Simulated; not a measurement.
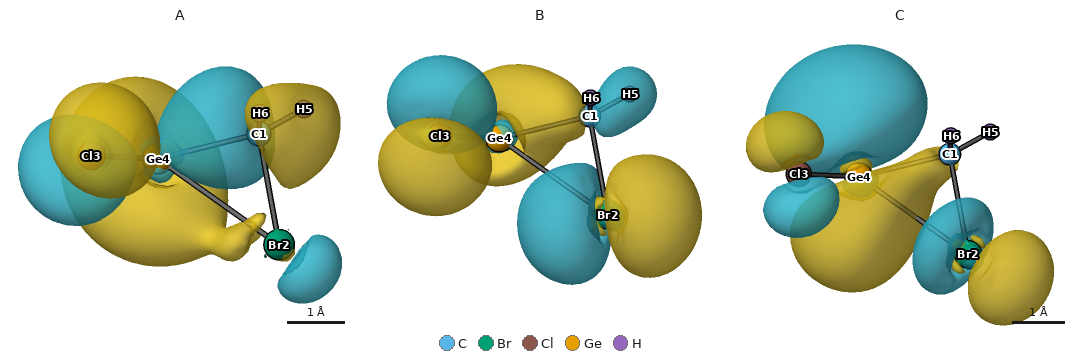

Figure. CH$_{2}$BrClGe (SMILES [Cl][Ge-]1[CH2][Br+]1). Three frontier orbitals at ±0.08 Å⁻³ᐟ² (yellow and cyan are the two phases), in no order.

Geometry: PBE0-D3(BJ)/pcseg-1.

Method: isolated molecule in a Gaussian basis; Kohn-Sham density functional theory, functional PBE0.

The calculation's input:

```
crystal:
  periodic: [false, false, false]
  atoms:
    - {symbol: C, position_ang: [-0.060850, -0.983621, -0.054934]}
    - {symbol: Br, position_ang: [0.677147, 0.243281, 1.327127]}
    - {symbol: Cl, position_ang: [-0.424443, 1.367019, -2.118814]}
    - {symbol: Ge, position_ang: [-1.489486, 0.411113, -0.411627]}
    - {symbol: H, position_ang: [-0.342752, -1.899425, 0.470499]}
    - {symbol: H, position_ang: [0.727165, -1.142786, -0.794151]}
basis:
  gaussian: {orbitals: def2-TZVPD}
hamiltonian: {xc: {name: PBE0}}
output: {forces: true, orbitals: {seedname: orbitals}}
```

Command:

```sh
dft run input.yaml --threads 1 --pin off --max-ram 2610MiB --events-out events.jsonl --progress --plain --runs-dir runs
```

**Which picture is the HOMO−1, the HOMO and the LUMO?**

B is the HOMO−1 (−8.47 eV). It lies mainly on Br2 (about 45 %), Cl3 (about 30 %) and Ge4 (about 15 %); largely a combination of lone pairs on Br2 and Cl3. A is the HOMO (−7.32 eV). Its weight (Hirshfeld) is mainly on Ge4 (about 50 %), Cl3 (about 20 %) and C1 (about 20 %). C is the LUMO (−2.34 eV). Its weight (Hirshfeld) is mainly on Ge4 (about 70 %), Br2 (about 15 %) and Cl3 (about 10 %).

**What is the HOMO–LUMO gap?**

4.98 eV between the orbital energies.

Timing: the run behind this (6 atoms in its input) needed 36 s of wall time on one thread of Intel Xeon at 2.5 GHz (Skylake/Cascade Lake). The host was shared with other jobs. The program was a development build.
